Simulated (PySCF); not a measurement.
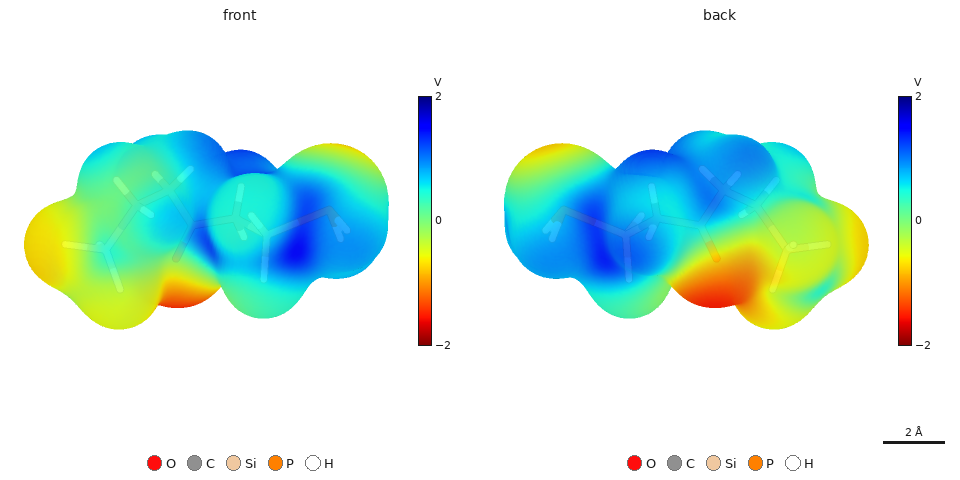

C4H13OPSi2 (SMILES O=C(CC[SiH3])C[SiH2]P). The molecular electrostatic potential painted on the density surface at 0.002 e/bohr³, seen from the front and from behind; the colour scale runs from red (negative) to blue (positive).

Geometry: GFN2-xTB.

These are results of PBE0/pcSseg-1, SCF density, gas phase, non-relativistic in PySCF, not measurements.

```xyz
21

O    -0.5881   -0.0117   -1.5140
C    -0.2052    0.6017   -0.5393
C    -1.1243    0.8513    0.6234
C    -2.1758   -0.2441    0.7163
Si   -2.9613   -0.6646   -0.9778
C     1.1859    1.0902   -0.4098
Si    2.2061   -0.3867    0.2739
P     4.1488    0.5170    0.9322
H    -1.6143    1.8112    0.4277
H    -0.5467    0.9579    1.5457
H    -2.9471    0.0653    1.4204
H    -1.7127   -1.1406    1.1311
H    -2.3544   -1.8193   -1.6261
H    -3.1211    0.5342   -1.7972
H    -4.3351   -1.0835   -0.6207
H     1.5860    1.3631   -1.3856
H     1.2555    1.9412    0.2647
H     2.2808   -1.4259   -0.7558
H     1.5598   -0.9338    1.4721
H     4.6876    0.6338   -0.3375
H     4.7667   -0.6987    1.1557
```

Which sites attract a positive test charge, and which a negative one?

A positive charge is drawn to the negative regions and a negative charge to the positive ones. The most negative region (about −1.5 V) lies over O1, the most positive (about +1.4 V) over Si7. O1 is a likely acceptor of a hydrogen bond.

How polar is the molecule by this calculation?

Its dipole moment is 3.43 D.

The PBE0/pcSseg-1 NMR shielding run behind this (21 atoms in its input) took 91 s on one thread of Arm Neoverse N1, with a peak memory of 1.1 GiB. The host was shared, so the time is rough.
